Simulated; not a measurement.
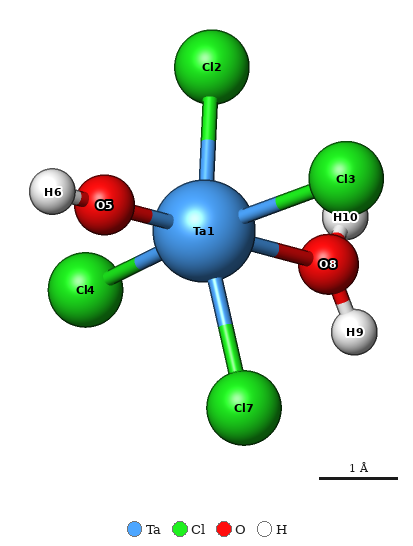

*The structure as given in the input (ball-and-stick view, seen at a tilt; atoms are numbered from 1 in the order of the input). Sticks mark near contacts.*

**Nudged elastic band of TaH$_{3}$Cl$_{4}$O$_{2}$**

- system: TaH$_{3}$Cl$_{4}$O$_{2}$
- method: RHF/def2-SVP

It belongs to a series of runs on one base structure; here: band between the two ends. Figures and captions count atoms from 1; the log counts them from 0 in places.

Output
```
Engine: dft, x86_64-unknown-linux-gnu
Functional definition: HF
  exchange = exact_x
  correlation = 0
1485 factors; integrals over basis functions are off by at most 3.5e-4 eV
mean field evaluation 1: about -55653.2785 eV, gradient 5.5e1 eV
mean field evaluation 2: about -55653.5052 eV, gradient 5.5e1 eV
mean field evaluation 4: about -55660.1568 eV, gradient 5.7e0 eV
mean field evaluation 8: about -55660.2605 eV, gradient 5.8e-1 eV
mean field -55660.26202370 eV, -2045.4769014904 hartree, gradient 6.3e-5 eV, S^2 0.000000; 0 other end points of the search recorded, 0 dependent functions left out
the calculation of the forces begins
reference -55660.26202370 eV, -2045.4769014904 hartree; 50, 50 occupied and 97, 97 virtual orbitals, 1485 factors
1485 factors; integrals over basis functions are off by at most 7.8e-4 eV
mean field evaluation 16: about -55653.3294 eV, gradient 5.6e1 eV
mean field -55659.44385126 eV, -2045.4468342076 hartree, gradient 8.1e-5 eV, S^2 0.000000; 0 other end points of the search recorded, 0 dependent functions left out
[... from here on the field's lines of each further geometry are left out, up to the last ...]
NEB iter   1: max|band force component| = 1.546e1 eV/Å  barrier→ = 7.3704 eV  barrier← = 6.5523 eV  Δτ_max = 0.2000 Å  (288 SCF iters)
NEB iter   2: max|band force component| = 3.347e0 eV/Å  barrier→ = 3.8344 eV  barrier← = 3.0162 eV  Δτ_max = 0.1980 Å  (219 SCF iters)
NEB iter   3: max|band force component| = 2.495e0 eV/Å  barrier→ = 2.6067 eV  barrier← = 1.7886 eV  Δτ_max = 0.1947 Å  (209 SCF iters)
NEB iter   4: max|band force component| = 1.546e0 eV/Å  barrier→ = 2.1218 eV  barrier← = 1.3037 eV  Δτ_max = 0.1995 Å  (204 SCF iters)
NEB iter   5: max|band force component| = 1.124e0 eV/Å  barrier→ = 2.0084 eV  barrier← = 1.1903 eV  Δτ_max = 0.2000 Å  (210 SCF iters)
NEB iter   6: max|band force component| = 9.543e-1 eV/Å  barrier→ = 2.0054 eV  barrier← = 1.1872 eV  Δτ_max = 0.2000 Å  (216 SCF iters)
NEB iter   7: max|band force component| = 7.697e-1 eV/Å  barrier→ = 2.0011 eV  barrier← = 1.1829 eV  Δτ_max = 0.1895 Å  (205 SCF iters)
NEB iter   8: max|band force component| = 6.175e-1 eV/Å  barrier→ = 1.9634 eV  barrier← = 1.1453 eV  Δτ_max = 0.0949 Å  (204 SCF iters)
NEB iter   9: max|band force component| = 3.205e-1 eV/Å  barrier→ = 1.9415 eV  barrier← = 1.1233 eV  CI = image 3  Δτ_max = 0.2000 Å  (202 SCF iters)
NEB iter  10: max|band force component| = 7.330e-1 eV/Å  barrier→ = 1.8676 eV  barrier← = 1.0494 eV  CI = image 3  Δτ_max = 0.0998 Å  (202 SCF iters)
NEB iter  11: max|band force component| = 6.891e-1 eV/Å  barrier→ = 1.8265 eV  barrier← = 1.0083 eV  CI = image 3  Δτ_max = 0.0499 Å  (202 SCF iters)
NEB iter  12: max|band force component| = 4.571e-1 eV/Å  barrier→ = 1.7952 eV  barrier← = 0.9770 eV  CI = image 3  Δτ_max = 0.1001 Å  (204 SCF iters)
NEB iter  13: max|band force component| = 2.858e-1 eV/Å  barrier→ = 1.7426 eV  barrier← = 0.9244 eV  CI = image 3  Δτ_max = 0.1773 Å  (201 SCF iters)
NEB iter  14: max|band force component| = 2.999e-1 eV/Å  barrier→ = 1.6847 eV  barrier← = 0.8666 eV  CI = image 3  Δτ_max = 0.0886 Å  (202 SCF iters)
NEB iter  15: max|band force component| = 2.288e-1 eV/Å  barrier→ = 1.6522 eV  barrier← = 0.8341 eV  CI = image 3  Δτ_max = 0.0889 Å  (201 SCF iters)
NEB iter  16: max|band force component| = 2.845e-1 eV/Å  barrier→ = 1.6190 eV  barrier← = 0.8008 eV  CI = image 3  Δτ_max = 0.0444 Å  (202 SCF iters)
NEB iter  17: max|band force component| = 1.252e-1 eV/Å  barrier→ = 1.6053 eV  barrier← = 0.7871 eV  CI = image 3  Δτ_max = 0.0903 Å  (203 SCF iters)
NEB iter  18: max|band force component| = 1.465e-1 eV/Å  barrier→ = 1.5812 eV  barrier← = 0.7630 eV  CI = image 3  Δτ_max = 0.0446 Å  (203 SCF iters)
NEB iter  19: max|band force component| = 1.404e-1 eV/Å  barrier→ = 1.5704 eV  barrier← = 0.7522 eV  CI = image 3  Δτ_max = 0.0446 Å  (203 SCF iters)
NEB iter  20: max|band force component| = 8.176e-2 eV/Å  barrier→ = 1.5603 eV  barrier← = 0.7421 eV  CI = image 3  Δτ_max = 0.0445 Å  (204 SCF iters)
NEB iter  21: max|band force component| = 8.233e-2 eV/Å  barrier→ = 1.5506 eV  barrier← = 0.7324 eV  CI = image 3  Δτ_max = 0.0445 Å  (202 SCF iters)
NEB iter  22: max|band force component| = 8.581e-2 eV/Å  barrier→ = 1.5413 eV  barrier← = 0.7231 eV  CI = image 3  Δτ_max = 0.0223 Å  (207 SCF iters)
NEB iter  23: max|band force component| = 8.499e-2 eV/Å  barrier→ = 1.5369 eV  barrier← = 0.7187 eV  CI = image 3  Δτ_max = 0.0222 Å  (206 SCF iters)
NEB iter  24: max|band force component| = 8.539e-2 eV/Å  barrier→ = 1.5325 eV  barrier← = 0.7143 eV  CI = image 3  Δτ_max = 0.0222 Å  (207 SCF iters)
NEB iter  25: max|band force component| = 9.041e-2 eV/Å  barrier→ = 1.5282 eV  barrier← = 0.7100 eV  CI = image 3  Δτ_max = 0.0111 Å  (207 SCF iters)
NEB iter  26: max|band force component| = 8.425e-2 eV/Å  barrier→ = 1.5261 eV  barrier← = 0.7079 eV  CI = image 3  Δτ_max = 0.0111 Å  (208 SCF iters)
NEB iter  27: max|band force component| = 8.374e-2 eV/Å  barrier→ = 1.5239 eV  barrier← = 0.7058 eV  CI = image 3  Δτ_max = 0.0222 Å  (207 SCF iters)
NEB iter  28: max|band force component| = 8.328e-2 eV/Å  barrier→ = 1.5196 eV  barrier← = 0.7014 eV  CI = image 3  Δτ_max = 0.0445 Å  (209 SCF iters)
NEB iter  29: max|band force component| = 8.023e-2 eV/Å  barrier→ = 1.5114 eV  barrier← = 0.6932 eV  CI = image 3  Δτ_max = 0.0444 Å  (203 SCF iters)
NEB iter  30: max|band force component| = 7.444e-2 eV/Å  barrier→ = 1.5040 eV  barrier← = 0.6858 eV  CI = image 3  Δτ_max = 0.0444 Å  (202 SCF iters)
NEB iter  31: max|band force component| = 6.356e-2 eV/Å  barrier→ = 1.4976 eV  barrier← = 0.6794 eV  CI = image 3  Δτ_max = 0.0445 Å  (206 SCF iters)
NEB iter  32: max|band force component| = 6.404e-2 eV/Å  barrier→ = 1.4924 eV  barrier← = 0.6742 eV  CI = image 3  Δτ_max = 0.0445 Å  (206 SCF iters)
NEB iter  33: max|band force component| = 6.285e-2 eV/Å  barrier→ = 1.4886 eV  barrier← = 0.6705 eV  CI = image 3  Δτ_max = 0.0443 Å  (206 SCF iters)
NEB iter  34: max|band force component| = 6.023e-2 eV/Å  barrier→ = 1.4863 eV  barrier← = 0.6682 eV  CI = image 3  Δτ_max = 0.0882 Å  (205 SCF iters)
NEB iter  35: max|band force component| = 7.389e-2 eV/Å  barrier→ = 1.4856 eV  barrier← = 0.6674 eV  CI = image 3  Δτ_max = 0.0443 Å  (205 SCF iters)
NEB iter  36: max|band force component| = 5.805e-2 eV/Å  barrier→ = 1.4853 eV  barrier← = 0.6672 eV  CI = image 3  Δτ_max = 0.0442 Å  (205 SCF iters)
NEB iter  37: max|band force component| = 5.473e-2 eV/Å  barrier→ = 1.4853 eV  barrier← = 0.6671 eV  CI = image 3  Δτ_max = 0.0441 Å  (185 SCF iters)
the calculation of the forces begins
reference -55659.43802909 eV, -2045.4466202470 hartree; 50, 50 occupied and 97, 97 virtual orbitals, 1482 factors
1487 factors; integrals over basis functions are off by at most 1.1e-3 eV
mean field evaluation 1856: about -55658.7765 eV, gradient 1.8e-1 eV
mean field -55658.77677730 eV, -2045.4223196920 hartree, gradient 2.9e-5 eV, S^2 0.000000; 1 other end points of the search recorded, 0 dependent functions left out
the calculation of the forces begins
reference -55658.77677730 eV, -2045.4223196920 hartree; 50, 50 occupied and 97, 97 virtual orbitals, 1487 factors
NEB iter  38: max|band force component| = 4.965e-2 eV/Å  barrier→ = 1.4852 eV  barrier← = 0.6671 eV  CI = image 3  Δτ_max = 0.0000 Å  (443 SCF iters)
```

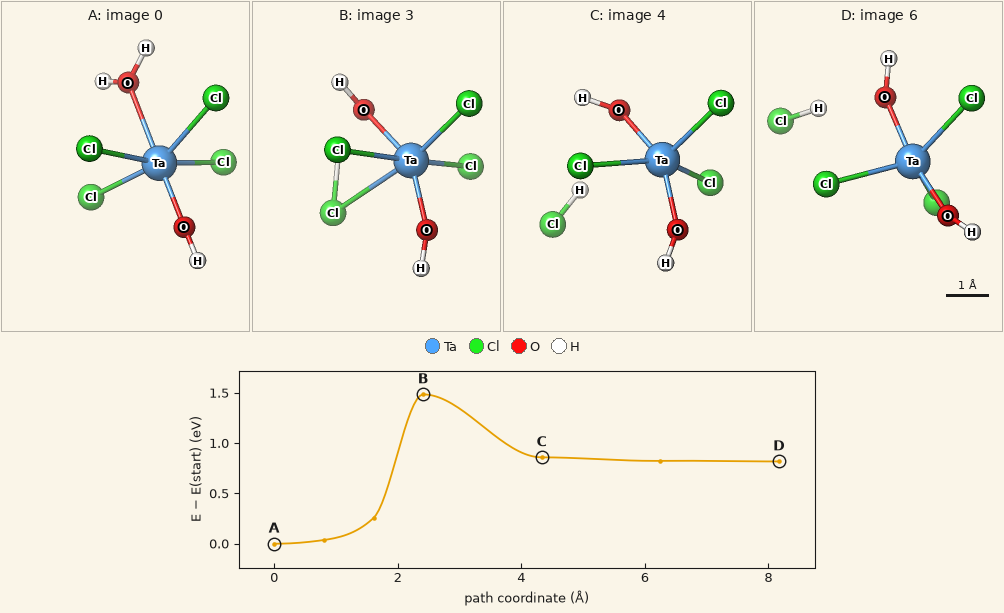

*Images of the last band (counted from 0; ball-and-stick, seen at a tilt) above the energy along the path; the line is a cubic interpolation that uses the forces.*

The highest image is number 3, 1.485 eV above the start and 0.667 eV above the end (the climbing image); the end lies 0.818 eV above the start. The path is 8.17 Å long. The band converged in 38 iterations.

```
Total energy: -55658.77677730 eV, -2045.4223196920 hartree
Atom 0 at    -0.360022    -0.442390     0.208711 Å, force     0.006668    -0.006404    -0.001275 eV/Å
Atom 1 at     2.331223     0.440401     0.478020 Å, force    -0.002213    -0.004659    -0.005621 eV/Å
Atom 2 at    -0.468062    -0.408800     2.590626 Å, force    -0.008411    -0.000947    -0.001628 eV/Å
Atom 3 at     0.168352    -0.650294    -2.072557 Å, force     0.007857     0.002306    -0.000689 eV/Å
Atom 4 at    -0.796875     1.335077     0.091557 Å, force    -0.006198     0.003775    -0.002662 eV/Å
Atom 5 at    -0.639630     2.264064     0.162868 Å, force     0.003868    -0.000273     0.002847 eV/Å
Atom 6 at    -2.366382    -1.543576     0.005214 Å, force    -0.001611     0.000306     0.011162 eV/Å
Atom 7 at     1.044100    -1.889952     0.524056 Å, force    -0.002920     0.000752    -0.003052 eV/Å
Atom 8 at     1.037523    -2.481489     1.267111 Å, force    -0.001098    -0.001855    -0.001095 eV/Å
Atom 9 at     2.007874    -0.981941     0.546694 Å, force     0.004059     0.006999     0.002014 eV/Å
Dipole moment:    -0.006099     0.092048     0.207785 e Å
this run last wrote the band of iteration 38 to [file]
```

The last band as extended XYZ (Å, eV, eV/Å)
```
10
Properties=species:S:1:pos:R:3:forces:R:3 image=0 energy=-55660.26202
Ta   -0.0284   -0.0293    0.3357   -0.0049   0.0114   0.0085
Cl    2.2251    0.7136    0.4859    0.0023  -0.0009   0.0002
Cl   -0.1900    0.0937    2.7005   -0.0001  -0.0033   0.0017
Cl    0.3420   -0.5336   -1.9640    0.0003   0.0021  -0.0043
O    -0.8823    1.5424    0.0248    0.0001   0.0002  -0.0054
H    -1.3249    2.3579   -0.1443    0.0008  -0.0011  -0.0012
Cl   -1.8628   -1.5405    0.3209    0.0009  -0.0042   0.0003
O     1.0510   -2.0105    0.7079    0.0063  -0.0145  -0.0030
H     0.6312   -2.8585    0.6232   -0.0029   0.0074   0.0058
H     1.9973   -2.0942    0.7119   -0.0027   0.0029  -0.0026
10
Properties=species:S:1:pos:R:3:forces:R:3 image=1 energy=-55660.22564
Ta   -0.0969   -0.0932    0.2303    0.0233   0.0153   0.0012
Cl    2.1460    0.7133    0.4385    0.0099   0.0063   0.0013
Cl   -0.2437   -0.1694    2.6146    0.0174   0.0277   0.0040
Cl    0.3123   -0.5238   -2.0578    0.0116   0.0186  -0.0006
O    -0.8941    1.5264    0.0311   -0.0009   0.0072   0.0022
H    -1.1269    2.4402   -0.0012   -0.0568   0.0032  -0.0124
Cl   -1.9634   -1.5423    0.1401    0.0291  -0.0073   0.0115
O     1.0604   -2.0522    0.5686   -0.0028  -0.0055   0.0073
H     0.7592   -2.6933    1.2022   -0.0344  -0.0194  -0.0202
H     2.0053   -1.9646    0.6360    0.0035  -0.0460   0.0058
10
Properties=species:S:1:pos:R:3:forces:R:3 image=2 energy=-55660.00561
Ta   -0.2314   -0.2300    0.2032    0.1100   0.1875  -0.0071
Cl    2.0595    0.6674    0.4255   -0.2440   0.2112  -0.0357
Cl   -0.3939   -0.3661    2.5834    0.0565   0.0025  -0.0086
Cl    0.2011   -0.6695   -2.0689    0.0410   0.0183   0.0003
O    -0.8822    1.4607    0.0445   -0.0874   0.1096  -0.0215
H    -0.7352    2.3927    0.0941   -0.0990   0.1124  -0.0265
Cl   -2.1895   -1.5254    0.0538    0.1646   0.0079   0.0306
O     1.1252   -1.9933    0.5527    0.0766  -0.0857   0.0091
H     1.0194   -2.5293    1.3307   -0.0069  -0.0503   0.0305
H     1.9852   -1.5662    0.5831   -0.0114  -0.5135   0.0290
10
Properties=species:S:1:pos:R:3:forces:R:3 image=3 energy=-55658.77678
Ta   -0.3600   -0.4424    0.2087    0.0067  -0.0064  -0.0013
Cl    2.3312    0.4404    0.4780   -0.0022  -0.0047  -0.0056
Cl   -0.4681   -0.4088    2.5906   -0.0084  -0.0009  -0.0016
Cl    0.1684   -0.6503   -2.0726    0.0079   0.0023  -0.0007
O    -0.7969    1.3351    0.0916   -0.0062   0.0038  -0.0027
H    -0.6396    2.2641    0.1629    0.0039  -0.0003   0.0028
Cl   -2.3664   -1.5436    0.0052   -0.0016   0.0003   0.0112
O     1.0441   -1.8900    0.5241   -0.0029   0.0008  -0.0031
H     1.0375   -2.4815    1.2671   -0.0011  -0.0019  -0.0011
H     2.0079   -0.9819    0.5467    0.0041   0.0070   0.0020
10
Properties=species:S:1:pos:R:3:forces:R:3 image=4 energy=-55659.40298
Ta   -0.6813   -0.5412    0.1697    0.0083  -0.0231   0.0050
Cl    3.1795    0.0884    0.8190   -0.0060  -0.0101  -0.0054
Cl   -0.5865   -0.1023    2.5246   -0.0434  -0.0040   0.0050
Cl    0.3739   -0.5350   -1.9358    0.0027  -0.0040  -0.0051
O    -0.9679    1.2966    0.0239    0.0181   0.0011  -0.0026
H    -0.9000    2.1676    0.3806    0.0157  -0.0011   0.0040
Cl   -2.7584   -1.4379   -0.2015    0.0036   0.0072  -0.0020
O     0.3697   -2.0345    0.6307   -0.0213   0.0179   0.0427
H     0.7991   -2.3804    1.3981    0.0080  -0.0175  -0.0088
H     3.1299   -0.8802   -0.0070    0.0143   0.0336  -0.0328
10
Properties=species:S:1:pos:R:3:forces:R:3 image=5 energy=-55659.43803
Ta   -0.6619   -0.3413    0.2965   -0.0196  -0.0172   0.0042
Cl    3.9064   -0.7332    0.8812   -0.0090  -0.0347   0.0260
Cl   -0.1611    0.4233    2.4565   -0.0047   0.0012   0.0031
Cl    0.7804   -0.0534   -1.5275    0.0032   0.0039   0.0003
O    -1.4490    1.3183   -0.0377    0.0214   0.0095   0.0140
H    -1.7773    2.2003   -0.0337   -0.0069  -0.0057  -0.0192
Cl   -2.6720   -1.4487   -0.0738    0.0025  -0.0058  -0.0030
O     0.2048   -1.9415    0.7354   -0.0074   0.0149   0.0238
H     0.6407   -2.6561    1.1660    0.0060  -0.0007   0.0005
H     3.1471   -1.1267   -0.0607    0.0145   0.0347  -0.0495
10
Properties=species:S:1:pos:R:3:forces:R:3 image=6 energy=-55659.44385
Ta   -0.4349   -0.0672    0.2708   -0.0279   0.0206  -0.0084
Cl    3.9820   -1.3326    0.8889   -0.0041  -0.0016  -0.0001
Cl    0.3657    0.8717    2.2299    0.0001  -0.0004   0.0012
Cl    0.7881    0.4162   -1.6350    0.0004  -0.0005  -0.0009
O    -1.6415    1.3238   -0.0262   -0.0001  -0.0064   0.0016
H    -2.4576    1.7729   -0.1701    0.0100  -0.0056   0.0021
Cl   -2.3343   -1.4813    0.2317    0.0042   0.0045   0.0003
O     0.5208   -1.6835    0.5644    0.0177  -0.0041   0.0035
H     0.4379   -2.6186    0.6657   -0.0091  -0.0092   0.0000
H     2.7319   -1.5603    0.7821    0.0090   0.0027   0.0008
```

This output came from the following input.

The input
```yaml
crystal:
  periodic: [false, false, false]
  atoms:
    - { symbol: Ta, position_ang: [-0.028414, -0.029278, 0.33569] }
    - { symbol: Cl, position_ang: [2.225063, 0.713632, 0.485886] }
    - { symbol: Cl, position_ang: [-0.190013, 0.093747, 2.700479] }
    - { symbol: Cl, position_ang: [0.341993, -0.533577, -1.964018] }
    - { symbol: O, position_ang: [-0.882332, 1.54238, 0.024799] }
    - { symbol: H, position_ang: [-1.324903, 2.357899, -0.14433] }
    - { symbol: Cl, position_ang: [-1.86284, -1.54049, 0.320868] }
    - { symbol: O, position_ang: [1.05103, -2.010499, 0.707866] }
    - { symbol: H, position_ang: [0.63119, -2.858495, 0.623192] }
    - { symbol: H, position_ang: [1.997326, -2.094219, 0.711868] }
basis:
  gaussian: { orbitals: def2-SVP }
hamiltonian:
  xc: hf
neb:
  order_check: false
  images: 5
  f_tol: 0.05
  max_iterations: 60
  final_atoms:
    - { symbol: Ta, position_ang: [-0.43485992, -0.06724623, 0.27084547] }
    - { symbol: Cl, position_ang: [3.98195183, -1.33259673, 0.88891831] }
    - { symbol: Cl, position_ang: [0.36566752, 0.87173315, 2.22991943] }
    - { symbol: Cl, position_ang: [0.78810304, 0.416245, -1.63497977] }
    - { symbol: O, position_ang: [-1.64149824, 1.32382055, -0.02620833] }
    - { symbol: H, position_ang: [-2.45764403, 1.77287497, -0.17011075] }
    - { symbol: Cl, position_ang: [-2.33427291, -1.48128338, 0.23168618] }
    - { symbol: O, position_ang: [0.52083661, -1.68353343, 0.5643873] }
    - { symbol: H, position_ang: [0.43792208, -2.61861576, 0.66572666] }
    - { symbol: H, position_ang: [2.73189401, -1.56029815, 0.78211551] }
  initial_path:
    images:
      - { positions_ang: [[-0.028414, -0.029278, 0.33569], [2.225063, 0.713632, 0.485886], [-0.190013, 0.093747, 2.700479], [0.341993, -0.533577, -1.964018], [-0.882332, 1.54238, 0.024799], [-1.324903, 2.357899, -0.14433], [-1.86284, -1.54049, 0.320868], [1.05103, -2.010499, 0.707866], [0.63119, -2.858495, 0.623192], [1.997326, -2.094219, 0.711868]] }
      - { positions_ang: [[-0.0067039, -0.0233837, 0.21408173], [2.43313418, 0.45283171, 0.37973268], [-0.17112846, 0.09139508, 2.6113333], [0.296926, -0.39234515, -2.1397825], [-0.89835919, 1.61373224, -0.03897292], [-1.3710201, 2.21047378, 0.12928984], [-1.65662259, -1.7348007, 0.20280774], [0.9149273, -1.95413613, 0.89257539], [0.44642478, -2.78484221, 0.75049435], [1.97052197, -1.83782492, 0.80074038]] }
      - { positions_ang: [[0.01500621, -0.0174894, 0.09247347], [2.64120536, 0.19203142, 0.27357937], [-0.15224392, 0.08904316, 2.52218759], [0.25185901, -0.25111329, -2.31554699], [-0.91438638, 1.68508447, -0.10274484], [-1.41713719, 2.06304856, 0.40290967], [-1.45040518, -1.9291114, 0.08474749], [0.77882459, -1.89777325, 1.07728479], [0.26165957, -2.71118942, 0.87779671], [1.94371794, -1.58143085, 0.88961275]] }
      - { positions_ang: [[0.03671631, -0.0115951, -0.0291348], [2.84927654, -0.06876886, 0.16742605], [-0.13335938, 0.08669124, 2.43304189], [0.20679201, -0.10988144, -2.49131149], [-0.93041357, 1.75643671, -0.16651676], [-1.46325429, 1.91562334, 0.67652951], [-1.24418777, -2.1234221, -0.03331277], [0.64272189, -1.84141038, 1.26199418], [0.07689435, -2.63753663, 1.00509906], [1.91691391, -1.32503677, 0.97848513]] }
      - { positions_ang: [[-0.12047576, -0.03014548, 0.07085862], [3.22683497, -0.49004482, 0.40792347], [0.03298292, 0.34837188, 2.3653344], [0.40056236, 0.06549404, -2.20586758], [-1.1674418, 1.61223132, -0.11974729], [-1.79471753, 1.86804055, 0.39431609], [-1.60754948, -1.90937586, 0.05502021], [0.60209346, -1.78878473, 1.02945855], [0.19723693, -2.63122967, 0.89197493], [2.18857394, -1.40345723, 0.91302859]] }
      - { positions_ang: [[-0.27766784, -0.04869585, 0.17085205], [3.6043934, -0.91132077, 0.64842089], [0.19932522, 0.61005252, 2.29762691], [0.5943327, 0.24086952, -1.92042367], [-1.40447002, 1.46802594, -0.07297781], [-2.12618078, 1.82045776, 0.11210267], [-1.97091119, -1.69532962, 0.14335319], [0.56146504, -1.73615908, 0.79692293], [0.31757951, -2.62492272, 0.77885079], [2.46023398, -1.48187769, 0.84757205]] }
      - { positions_ang: [[-0.43485992, -0.06724623, 0.27084547], [3.98195183, -1.33259673, 0.88891831], [0.36566752, 0.87173315, 2.22991943], [0.78810304, 0.416245, -1.63497977], [-1.64149824, 1.32382055, -0.02620833], [-2.45764403, 1.77287497, -0.17011075], [-2.33427291, -1.48128338, 0.23168618], [0.52083661, -1.68353343, 0.5643873], [0.43792208, -2.61861576, 0.66572666], [2.73189401, -1.56029815, 0.78211551]] }
```

Run as:
```bash
dft run input.yaml --threads 4 --pin off --max-ram 5120MiB --backend cpu --events-out ev --progress --plain --runs-dir out
```

Key numbers

| quantity | value |
| --- | --- |
| outcome | converged |
| highest image above the start | 1.485 eV |
| highest image above the end | 0.667 eV |
| hardware | 4 threads of AMD EPYC (Zen 5), 32 GiB of memory available, shared host |
| wall time | 3 min (CPU time 11 min) |
| peak memory | 0.52 GiB |

Whether the highest image is a saddle point, and of what order, was not checked.
